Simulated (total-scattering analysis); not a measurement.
# The surroundings of an atom in liquid Cu₆₀Ni₄₀

The sample is liquid Cu₆₀Ni₄₀ at 1990 K, 600 atoms in a periodic box. The method: classical molecular dynamics, EAM Cu-Ni potential (Onat and Durukanoglu, J. Phys.: Condens. Matter 26, 035404 (2014)). The density is 7.50 g/cm³. All curves are averages over 8.4 ps. How it was made: 600 atoms placed at random at 7.94 g/cm³, melted at 2330 K for 8 ps, cooled at 100 K/ps. Whether it lies above its melting point isn't tested.

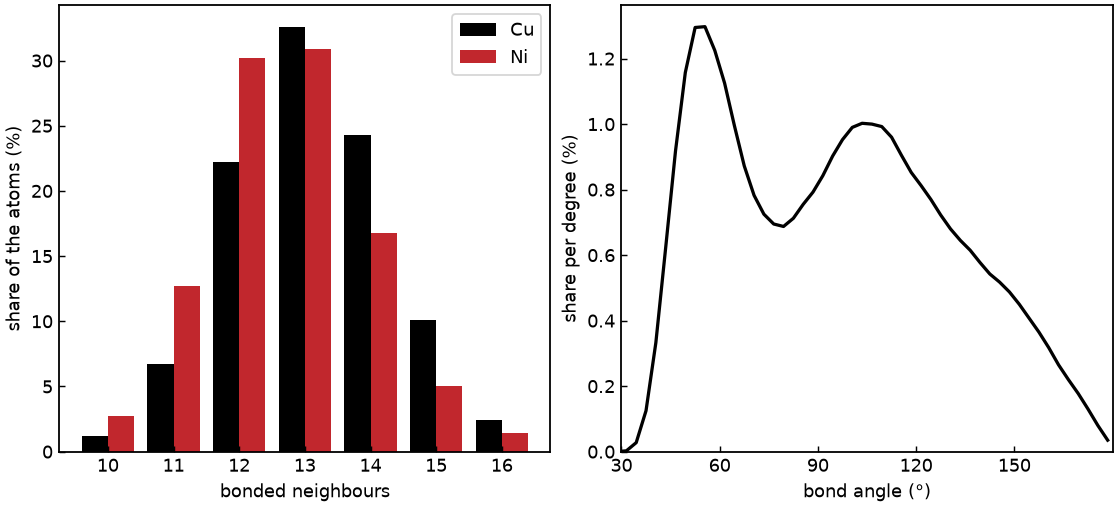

Two atoms count as bonded up to 3.56 Å for Cu–Cu, 3.56 Å for Cu–Ni and 3.44 Å for Ni–Ni, each the first minimum of its pair function. 33 % of the Cu atoms have 13 neighbours (13.14 on average). Ni atoms have 12 or 13 neighbours about equally often (30 and 31 %; 12.66 on average). The angles between two bonds at an atom cluster around 54° and 105°. An angle near 60° belongs to three atoms that are all neighbours of one another, as in dense packings.

Unless a measurement is named, the values are calculated.

Cost of the run (LAMMPS, dynamics of 13287 steps in all, Cu3Ni2, 600 atoms): 14 s of wall time on 1 thread of Arm Neoverse V2, shared host.
